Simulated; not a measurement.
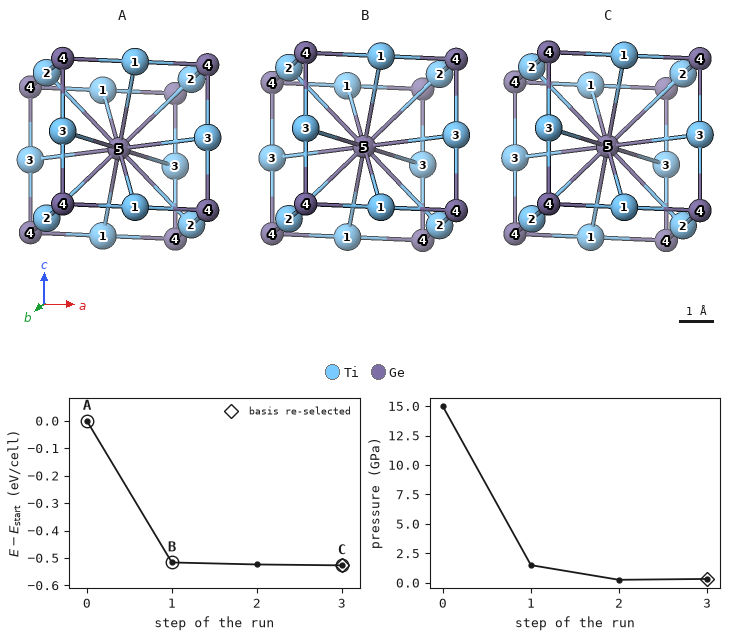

Frames of a relaxation of a crystal of Ti3Ge2 (a generated structure, set up in Pm-3m) (coarse preliminary run), marked on the history of the run. The picture is a ball-and-stick view of the cell of the calculation, seen from a free direction.

These are results of DFT PBE, scalar-relativistic, plane waves, PAW, not measurements.

Input
```yaml
crystal:
  lattice:
    - [4.46686328, 0.0, 0.0]
    - [0.0, 4.46686328, 0.0]
    - [0.0, 0.0, 4.46686328]
  atoms:
    - { symbol: Ti, position: [0.5, 0.0, 0.0] }
    - { symbol: Ti, position: [0.0, 0.5, 0.0] }
    - { symbol: Ti, position: [0.0, 0.0, 0.5] }
    - { symbol: Ge, position: [0.0, 0.0, 0.0] }
    - { symbol: Ge, position: [0.5, 0.5, 0.5] }
basis:
  ecutwfc: 420
kpoints:
  mp_grid: { grid: [4, 4, 4] }
hamiltonian:
  xc: pbe
scf:
  occupations: { method: gaussian, width: 0.1 }
  lower_state_search: "off"
output:
  forces: true
  stress: true
  eigenvalues: true
relax:
  adjacent_minimum: "off"
  f_tol: 0.04
  max_steps: 70
  cell: { stress_tol: 0.4 }
```

Launched with:
```bash
dft run input.yaml --threads 1 --pin off --max-ram 2560MiB --backend cpu --events-out ev --progress --plain --runs-dir out
```

**What happens along the run?**

The energy falls by 0.527 eV per cell of the calculation in 2 accepted moves (3 points after the start). All forces vanish by symmetry, so only the cell relaxes. The pressure goes from 14.97 to 0.33 GPa. The SCF was repeated once at an unchanged geometry on a basis and grid sized afresh for the cell, which shifted the energy by 3.3 meV per cell of the calculation at most. No atom moves by more than 0.005 Å relative to the cell. The volume changes by +13.8 %, with a = b = c 4.467 → 4.663 Å (+4.4 %). Some distances before and after: Ti1–Ti2 3.159 → 3.297 Å, Ti1–Ge5 3.159 → 3.297 Å, Ti1–Ge4 2.233 → 2.331 Å. The space group stays Pm-3m (No. 221). Energy changes below include the shifts from bases selected anew. From step 0 to 1: volume +12.2 %, energy −0.516 eV per cell of the calculation. From step 1 to 3: volume +1.4 %, energy −10.5 meV per cell of the calculation.

```
step  E − E(0), meV/atom  pressure, GPa  volume, Å³/atom                      note
   0                0.00          14.97           17.825                          
   1             -103.30           1.50           20.003                          
   2             -104.75           0.25           20.278                          
   3             -105.40           0.33           20.278  same geometry, new basis
```

Cost: the PBE cell relaxation behind this (5 atoms in its input) took 25 s on one thread of AMD EPYC (Zen 3), with a peak memory of 0.4 GiB. The host was shared, and the program was a development build.
